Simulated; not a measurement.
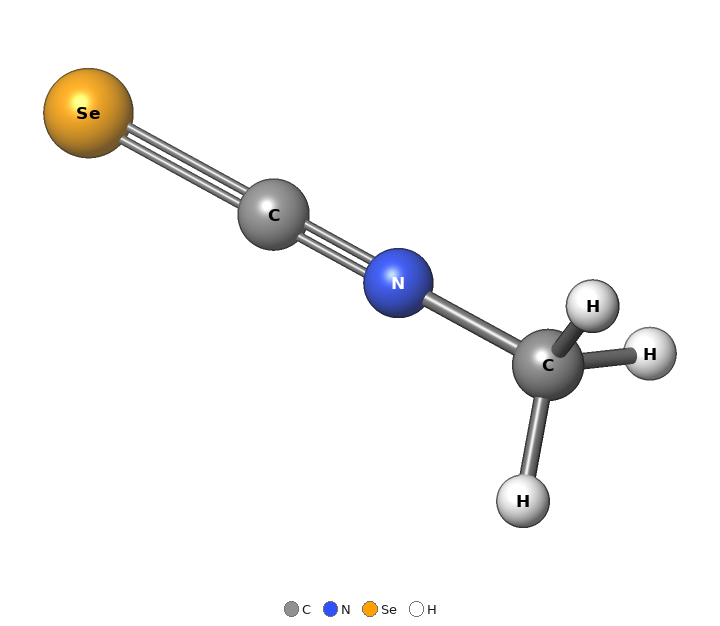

The structure as it stands in the input.

Input:

```yaml
crystal:
  periodic: [false, false, false]
  atoms:
    - {symbol: C, position_ang: [0.213784, 0.987708, 0.060608]}
    - {symbol: N, position_ang: [-0.066615, -0.382015, -0.030219]}
    - {symbol: C, position_ang: [-0.302497, -1.525239, -0.108217]}
    - {symbol: Se, position_ang: [-0.651684, -3.219583, -0.223332]}
    - {symbol: H, position_ang: [-0.267520, 1.527132, -0.758818]}
    - {symbol: H, position_ang: [-0.156210, 1.386996, 1.008097]}
    - {symbol: H, position_ang: [1.291941, 1.156999, 0.006080]}
basis:
  gaussian: {orbitals: "6-31G*"}
hamiltonian: {xc: {name: revPBE}}
md: {timestep: 0.5 fs, n_steps: 30, ensemble: nve, temperature: 1500, initial_velocities: maxwell_boltzmann, seed: 991}
```

It was started with:

```sh
dft run in.yaml --threads 2 --pin off --events-out ev --progress --plain --max-ram 4352MiB
```

Output (its end):

```
mean field -68947.47510748 eV, -2533.7729759226 hartree, gradient 2.7e-5 eV, S^2 0.000000; 1 other end points of the search recorded, 0 dependent functions left out
the calculation of the forces begins
reference -68947.47514100 eV, -2533.7729771545 hartree; 28, 28 occupied and 58, 58 virtual orbitals, 1006 factors
md step    30: t =    15.00 fs  T =   948.0 K  F+E_penalty+E_count = -68947.47510748 eV  E_kin = 0.612713 eV  conserved = -68946.86239484 eV  (51 SCF iters)
Total energy: -68947.47514100 eV, -2533.7729771545 hartree
Atom 0 at     0.264685     1.053653     0.017964 Å, force    -0.291486     0.023999    -0.644895 eV/Å
Atom 1 at    -0.190692    -0.344757    -0.068479 Å, force     0.814176     1.793970     0.635039 eV/Å
Atom 2 at    -0.189301    -1.533059     0.148463 Å, force    -1.063362    -0.976774    -1.604120 eV/Å
Atom 3 at    -0.657980    -3.239414    -0.246407 Å, force     0.654015     1.002140     0.869223 eV/Å
Atom 4 at    -0.182679     1.702228    -0.804531 Å, force     0.155697    -1.017606     0.468333 eV/Å
Atom 5 at    -0.058011     1.557996     0.952468 Å, force     0.106627    -0.474235     0.068708 eV/Å
Atom 6 at     1.370948     1.154244    -0.103494 Å, force    -0.375667    -0.351494     0.207711 eV/Å
Dipole moment:     0.212347     0.886112     0.043824 e Å
```

Self-consistency was reached.

The run behind this (7 atoms in its input) took 40 s (wall time) on 2 threads of Arm Neoverse V1. The host was shared, and the program was a development build.
